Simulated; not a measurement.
**CHClFSi (SMILES F/[Si-]=C/Cl) (charge −1): density, localisation and related maps**

The calculation's input:

```
crystal:
  periodic: [false, false, false]
  atoms:
    - {symbol: C, position_ang: [-0.398477, 0.153421, 0.231383]}
    - {symbol: Cl, position_ang: [-1.746188, 1.342384, -0.052877]}
    - {symbol: F, position_ang: [0.968282, -2.152521, 0.344741]}
    - {symbol: Si, position_ang: [-0.604393, -1.571629, -0.117634]}
    - {symbol: H, position_ang: [0.471106, 0.691504, 0.624638]}
basis:
  gaussian: {orbitals: def2-TZVPD}
total_charge: -1
hamiltonian: {xc: {name: PBE0}}
output: {forces: true, orbitals: {seedname: orbitals}}
```

Launched as:

```sh
dft run input.yaml --threads 1 --pin off --max-ram 2610MiB --events-out events.jsonl --progress --plain --runs-dir runs
```

Geometry: B3LYP-D3(BJ)/def2-SVPD.

Level of theory: isolated molecule in a Gaussian basis; Kohn-Sham density functional theory, functional PBE0.

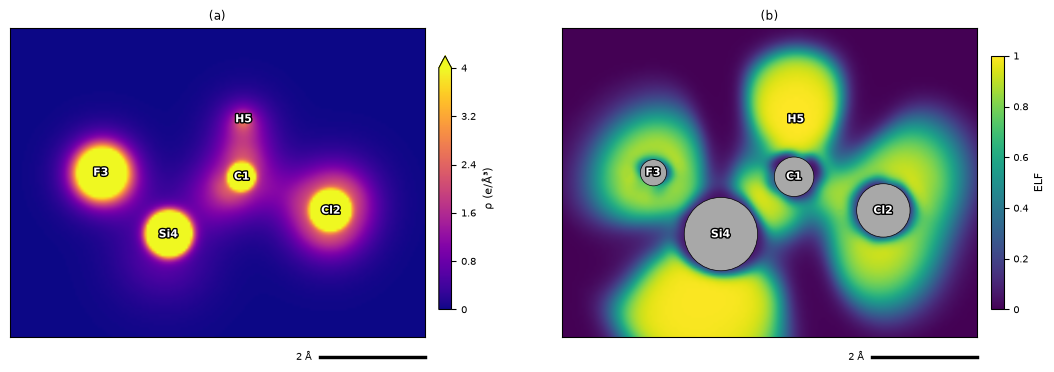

Figure 1. (a) electron density; (b) electron localisation function on the molecular plane. Grey discs cover the atomic cores in the ELF map.

What does the map show?

Atoms in the plane: C, Cl, F, Si and H.
Si–F (1.74 Å): ρ at the midpoint is about 0.84 e/Å³; the ELF peaks at about 0.85 in the valence shell of F, 0.5 Å from its nucleus, and is about 0.55 at the midpoint.
C–Si (1.77 Å): ρ is about 1.1 e/Å³ halfway; the ELF peaks at about 0.95 between the atoms; localised, covalent bonding.
C–Cl (1.82 Å): the density is about 1.2 e/Å³ at the midpoint; the ELF peaks at about 0.85 between the atoms, as expected for localised, covalent bonding.
C–H (1.10 Å): ρ at the midpoint is about 1.9 e/Å³; the ELF climbs to about 1 towards the hydrogen, as it does in any bond to H; an ordinary covalent bond to hydrogen.
The ELF also peaks beside Si4, Cl2 and F3, away from the bonds: lone-pair regions.

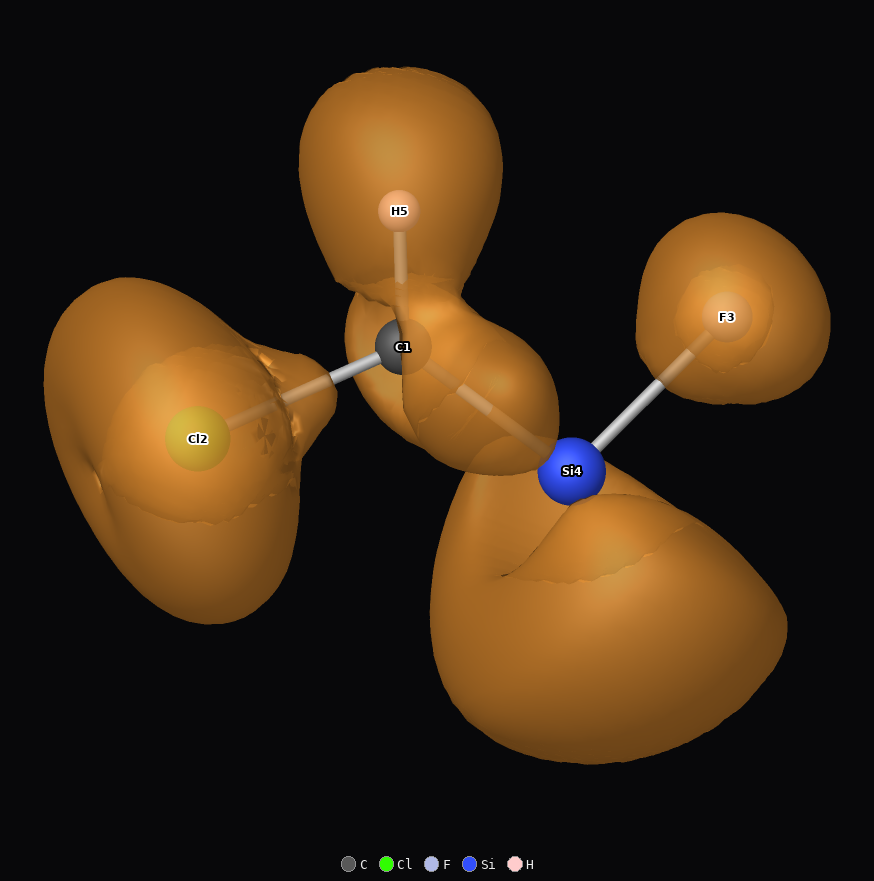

Figure 2. Isosurface of the electron localisation function at 0.75 (orange), seen at an oblique angle. Only the valence region is drawn (cores and ρ < 0.01 e/Å³ removed).

Where are the electrons localised?

At this value the surface marks out one region on Cl in which the atom's valence shell and bonds are merged, one lobe on Si, pointing away from the bonds (lone pairs), one region wrapped around F (its lone pairs, merged into a ring or cap) and one joined region spread over several atoms (C, H, Si), in which their bonds and any lone pairs are merged.

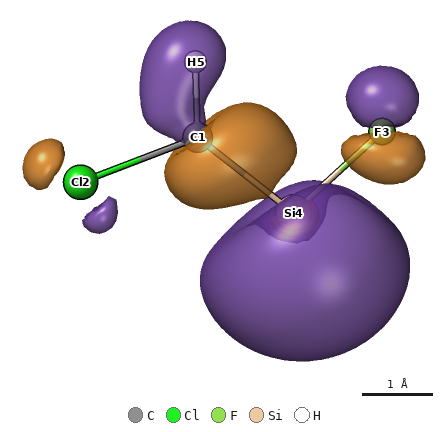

Figure 3. The HOMO−1 at ±0.1 Å⁻³ᐟ² (orange and purple are the two phases), seen across its widest extent.

Where does this orbital lie, and at what energy?

By Hirshfeld shares it lies mainly on Si4 (about 75 %), C1 (about 15 %) and F3 (about 5 %); it is symmetric in the molecular plane (an in-plane orbital: σ, lone-pair or in-plane π type). Its energy is −1.57 eV.

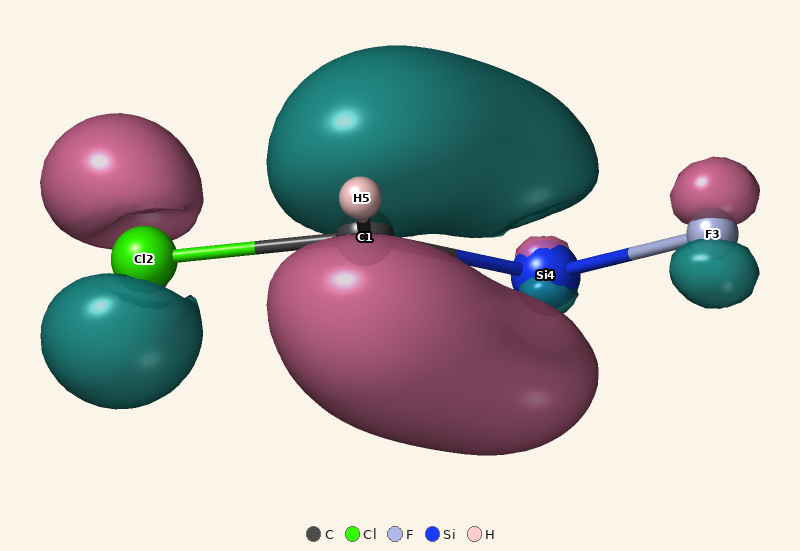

Figure 4. The HOMO at ±0.15 Å⁻³ᐟ² (teal and pink are the two phases), seen from one side.

What is the character of this orbital?

It lies mainly on C1 (about 45 %), Si4 (about 30 %) and Cl2 (about 20 %); it changes sign across the molecular plane (π type); π-bonding across C1–Si4; π-antibonding (a node) across C1–Cl2. Its energy is −0.79 eV.

Timing: the run behind this (5 atoms in its input) took 13 s of wall time on one thread of Intel Xeon at 2.5 GHz (Skylake/Cascade Lake). The host was shared, and the program was a development build.
